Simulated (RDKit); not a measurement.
# Geometry relaxation, with input and output: C$_{2}$H$_{7}$FO$_{2}$Si

System: C$_{2}$H$_{7}$FO$_{2}$Si, SMILES CO[SiH](F)OC.
Method: MMFF94 (RDKit 2026.09.1).

The geometry comes from this level: PBE0-D4/def2-TZVP.

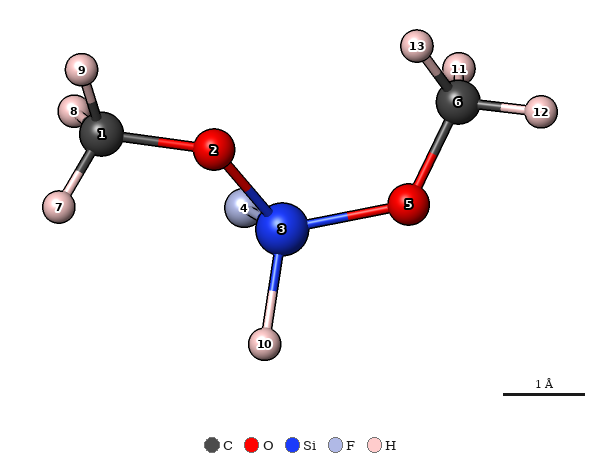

Fig. 1: The starting structure (ball-and-stick view, seen at a tilt; atoms are numbered from 1 in the order of the input). Bond lengths as drawn: C–H 1.09 to 1.10 Å, C–O 1.41 Å, F–Si 1.60 Å, H–Si 1.47 Å and O–Si 1.61 to 1.62 Å.

**Key numbers**

- outcome: converged
- total energy: −0.055681 hartree
- hardware: 1 thread of Arm Neoverse V2, 24 GiB of memory available, shared host
- peak memory: 0.073 GiB

**The input (ff.py)**
```python
import json
import numpy as np
from rdkit import Chem
from rdkit.Chem import AllChem
from rdkit.Chem import rdDetermineBonds

m = Chem.MolFromXYZFile("mol.xyz")
rdDetermineBonds.DetermineBonds(m, charge=0)
print("perceived SMILES:", Chem.MolToSmiles(Chem.RemoveHs(m)))
symbols = [a.GetSymbol() for a in m.GetAtoms()]
start = m.GetConformer().GetPositions().copy()

props = AllChem.MMFFGetMoleculeProperties(m, mmffVariant="MMFF94")
ff = AllChem.MMFFGetMoleculeForceField(m, props)
e0 = ff.CalcEnergy()
print(f"start   E = {e0:.5f} kcal/mol")
path, flag, n = [], 1, 0
while flag and n < 2000:
    flag = ff.Minimize(maxIts=50, forceTol=0.0001)
    n += 50
    path.append((n, ff.CalcEnergy(), m.GetConformer().GetPositions().tolist()))
    print(f"{n:5d}   E = {path[-1][1]:.5f} kcal/mol")
print("converged" if flag == 0 else "iteration limit reached")
final = m.GetConformer().GetPositions()
for a, p in zip(symbols, final):
    print(f"{a:<2} {p[0]:11.5f} {p[1]:11.5f} {p[2]:11.5f}")
print(f"energy gained {e0 - path[-1][1]:.4f} kcal/mol")
json.dump(dict(symbols=symbols, start=start.tolist(), start_energy=e0, energy=path[-1][1], final=final.tolist(), path=path, success=flag == 0), open("results.json", "w"))
```

**File mol.xyz**
```
13

C      0.298800    -2.150300     0.698500
O      0.488400    -0.778100     0.428800
Si     0.203600    -0.038000    -0.987600
F     -1.244600    -0.488900    -1.487500
O      0.276700     1.557200    -0.766500
C     -0.358300     2.296500     0.257100
H      1.002200    -2.766700     0.128800
H     -0.721200    -2.465800     0.459800
H      0.478000    -2.315400     1.761800
H      1.159000    -0.394300    -2.047300
H     -1.438800     2.340400     0.092800
H      0.041000     3.311100     0.236700
H     -0.164400     1.857600     1.239500
```

Launch command:
```bash
python ff.py
```

**The program's output**
```
perceived SMILES: CO[SiH](F)OC
start   E = -30.19149 kcal/mol
   50   E = -34.94035 kcal/mol
converged
C      0.30518    -2.17396     0.65611
O      0.59502    -0.78967     0.56523
Si     0.27210    -0.02158    -0.87099
F     -1.25601    -0.31303    -1.25204
O      0.46666     1.61743    -0.70825
C     -0.39253     2.30328     0.18613
H      0.88471    -2.75273    -0.07245
H     -0.76620    -2.36677     0.52765
H      0.58882    -2.51550     1.65668
H      1.15736    -0.54952    -1.93379
H     -1.44198     2.21105    -0.11680
H     -0.12991     3.36569     0.16155
H     -0.26282     1.95062     1.21586
energy gained 4.7489 kcal/mol
```

The RDKit run behind this (13 atoms in its input) took 0.18 s of wall time on one thread of Arm Neoverse V2. The machine was shared with other jobs, which can slow a run.
